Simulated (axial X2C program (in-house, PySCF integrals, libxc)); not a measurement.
# Run report: AtMo, relativistic diatomic calculation

System: AtMo, single determinant with Ω = 5/2.
Method: PBE, two-component X2C with atomic mean-field Coulomb and Gaunt terms, At dyall-v2z, Mo dyall-v2z (cores contracted) (axial X2C program (in-house, PySCF integrals, libxc)).

## Log
```
two-component X2C + atomic mean field  PBE
basis functions 214  fitting functions 1281  grid points 5804
iter        total energy     max residual
   1     -26931.545564678     2.65e-01
   2     -26931.551029682     7.52e-03
   3     -26931.545137702     1.04e-02
   4     -26931.551942656     7.40e-03
   5     -26931.552589120     9.03e-04
   6     -26931.552602658     2.04e-04
   7     -26931.552604245     7.19e-05
   8     -26931.552604585     1.55e-05
   9     -26931.552604591     5.43e-06
  10     -26931.552604592     1.70e-06
converged
one-electron -38148.35340289  Coulomb 11107.32912510  exact exchange 0.00000000  xc functional -545.94835714  nuclear repulsion 680.28903240  atomic mean-field constant -24.86900207
```

## The points of the curve

| R (Å) | E (hartree) | dipole (D; origin at the first atom, positive when the second is positive) | highest filled (eV) | lowest empty (eV) |
| --- | --- | --- | --- | --- |
| 2.416 | −26931.526408 | 1.99 | −4.06 | −2.92 |
| 2.527 | −26931.542383 | 2.28 | −4.17 | −3.10 |
| 2.610 | −26931.548831 | 2.51 | −4.25 | −3.22 |
| 2.694 | −26931.551929 | 2.73 | −4.32 | −3.34 |
| 2.777 | −26931.552605 | 2.95 | −4.38 | −3.46 |
| 2.874 | −26931.551246 | 3.19 | −4.44 | −3.58 |
| 2.971 | −26931.548334 | 3.41 | −4.48 | −3.70 |
| 3.096 | −26931.543232 | 3.66 | −4.52 | −3.83 |
| 3.249 | −26931.536027 | 3.92 | −4.55 | −3.97 |
| 3.471 | −26931.525349 | 4.17 | −4.58 | −4.14 |

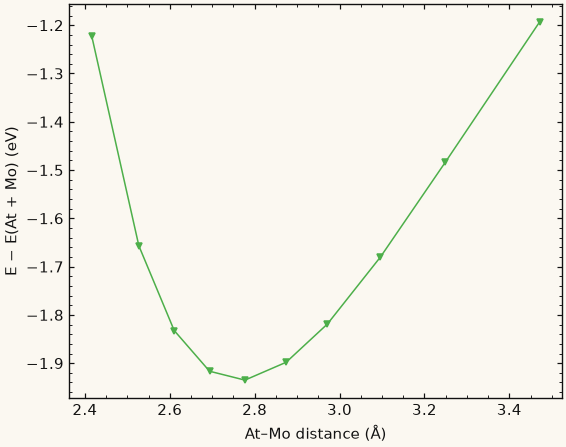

Figure 1. Energy at 10 bond lengths, for one set of occupations held fixed; the line joins the points. A polynomial of degree 6 through 9 points gives rₑ = 2.763 Å, ωₑ = 170.3 cm⁻¹, ωₑxₑ = 0.45 cm⁻¹ and Bₑ = 0.03306 cm⁻¹. The minimum lies 1.94 eV below At + Mo, each computed as one determinant at the same level.

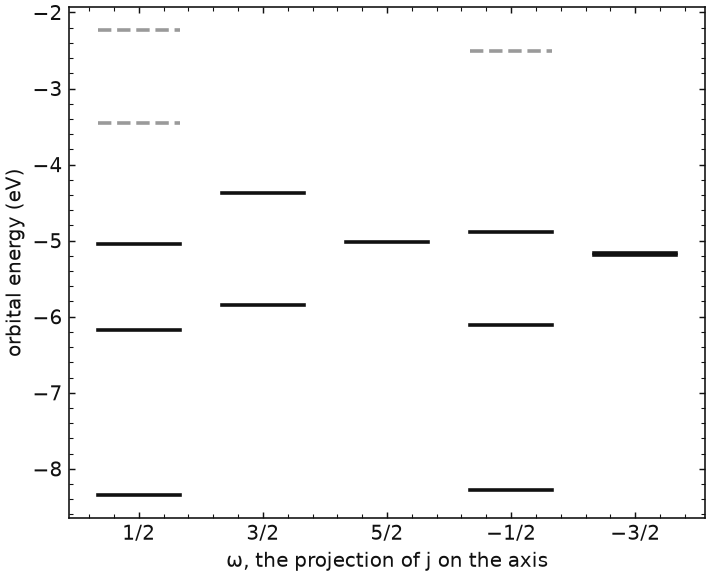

Figure 2. Orbital energies near the frontier at 2.78 Å, filled (solid) and empty (dashed). The highest filled spinor (3/2; 48 % At p, 42 % Mo d) lies at −4.38 eV, the lowest empty one (1/2; 29 % Mo s, 29 % Mo p) at −3.46 eV.

## Input file
```
{"zs": [85, 42], "q": 0, "bas": ["dyall-v2z", "dyall-v2z"], "levels": ["PBE0", "HF", "B97-3", "PBE"], "cc": false, "r0": 2.85, "npts": 10, "nst": 2, "ntry": 6}
```

The line is the task of a batch: nuclear charges, charge, bases, the levels to run, a first guess of the distance and further settings. This report covers PBE with spin-orbit coupling. The log is that of the reference distance 2.777 Å.

The run was one of a batch that the task file lists, launched with:
```bash
python <driver script> task.json out
```

## Summary

- outcome: converged
- bond length rₑ: 2.763 Å
- ωₑ: 170.3 cm⁻¹
- energy at the minimum: −26931.55263 hartree
- depth below the fragments: 1.94 eV
- hardware: 1 thread of Arm Neoverse N1, 98 GiB of memory available, shared host
- wall time: 7.1 s
